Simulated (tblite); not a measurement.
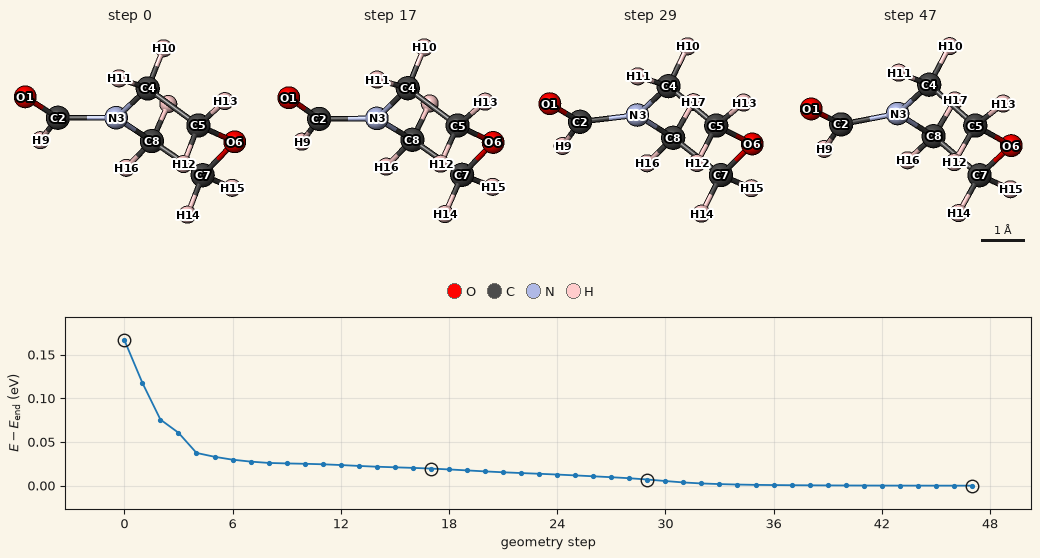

Frames of a relaxation of C₅H₉NO₂, marked on the history of the run. Style: ball-and-stick. Shown from a free direction.

The calculation used GFN2-xTB geometry optimisation, gas phase (tblite). 

**What happens along the run?**

The atom that moves furthest after the best rigid fit is O1 (0.36 Å). By element the largest moves are O 0.36 Å, H 0.26 Å, C 0.20 Å, N 0.12 Å. Near-neighbour distances that change, for instance: C5–O6 1.443 → 1.412 Å, O1–C2 1.237 → 1.207 Å, N3–C8 1.467 → 1.442 Å, C2–N3 1.357 → 1.343 Å. Bond angles that change, for instance: N3–C8–H17 106.4° → 109.1°, N3–C4–H11 110.6° → 108.0°, O1–C2–H9 120.3° → 122.8°. Over 47 geometry steps the energy falls by 0.167 eV. From step 0 to 17: O1 moves most (0.10 Å), energy −0.147 eV. From step 17 to 29: O1 moves most (0.16 Å), energy −0.013 eV. From step 29 to 47: O1 moves most (0.14 Å), energy −0.007 eV.

```tsv
step	E − E(0), eV
0	0.0000
1	-0.0490
2	-0.0911
3	-0.1062
4	-0.1293
5	-0.1337
6	-0.1370
7	-0.1392
8	-0.1407
9	-0.1413
10	-0.1417
12	-0.1431
14	-0.1451
16	-0.1464
18	-0.1482
20	-0.1504
22	-0.1523
24	-0.1540
26	-0.1560
28	-0.1583
29	-0.1597
31	-0.1631
33	-0.1650
35	-0.1659
37	-0.1662
39	-0.1665
41	-0.1666
43	-0.1667
45	-0.1667
47	-0.1668
```
